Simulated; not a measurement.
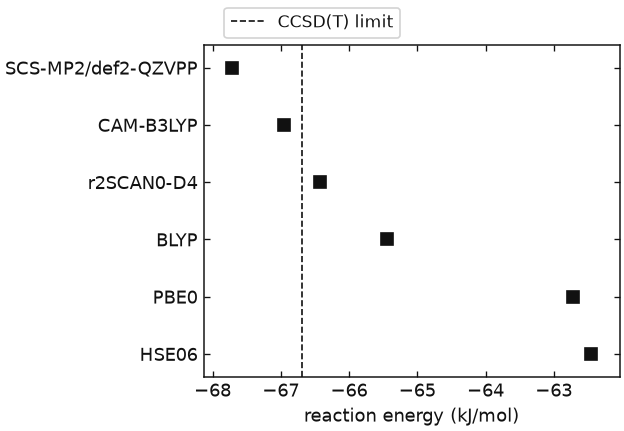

Electronic reaction energy of MgNH₃ ([NH2][MgH]) + CH₄O (CO) → CH₄MgO (C[O][MgH]) + NH₃ (N) (SMILES in brackets) at several levels (functionals in def2-TZVPP unless a basis is named), isolated molecules at PBE0-D4 triple-zeta geometries, minima by their frequencies, no zero-point or thermal terms. The line is frozen-core CCSD(T) at the basis limit (MP2 extrapolated from triple and quadruple zeta, plus CCSD(T) less MP2 in a smaller set). No dispersion term is added to CAM-B3LYP, BLYP, PBE0 and HSE06. The distance of SCS-MP2/def2-QZVPP to the limit includes basis error.

Q: What range do the values span, the line included?

A: From −67.7 kJ/mol (SCS-MP2/def2-QZVPP) to −62.5 kJ/mol (HSE06).

Q: Which level comes closest to the line (CCSD(T) limit), and which misses most?

A: Closest r2SCAN0-D4 (−66.4 kJ/mol) and CAM-B3LYP (−66.9 kJ/mol), against −66.7 kJ/mol; farthest HSE06 (−62.5 kJ/mol).

Caveats: outer-core shells are correlated without core-valence functions, which makes the correlated values less sure.
